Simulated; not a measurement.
```xyz
4

C    -0.0416    1.5790   -0.5582
B    -0.9135    2.5344   -1.4751
B    -0.0975    1.4412   -2.1367
O     0.3517    1.2324    0.4997
```

Geometry: B3LYP-D3(BJ)/def2-SVP.

These are results of isolated molecule in a Gaussian basis; Kohn-Sham density functional theory, functional PBE0, not measurements.

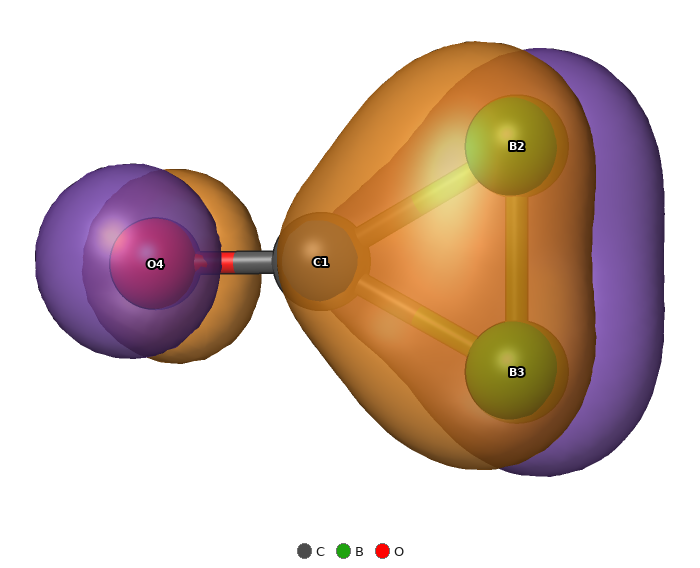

CB2O (SMILES O=c1bb1). The HOMO at ±0.15 Å⁻³ᐟ² (orange and purple are the two phases), seen at a tilt.

Question: What is the character of this orbital?

Answer: It lies mainly on B2 (about 30 %), B3 (about 30 %), O4 (about 20 %) and C1 (about 15 %); it changes sign across the molecular plane (π type); π-bonding across C1–B2, C1–B3 and B2–B3; π-antibonding (a node) across C1–O4. Its energy is −7.48 eV.

The run behind this (4 atoms in its input) took 1.9 s of wall time on one thread of Intel Xeon 6975P-C (Granite Rapids). The host was shared, so the time is rough. The program was a development build.
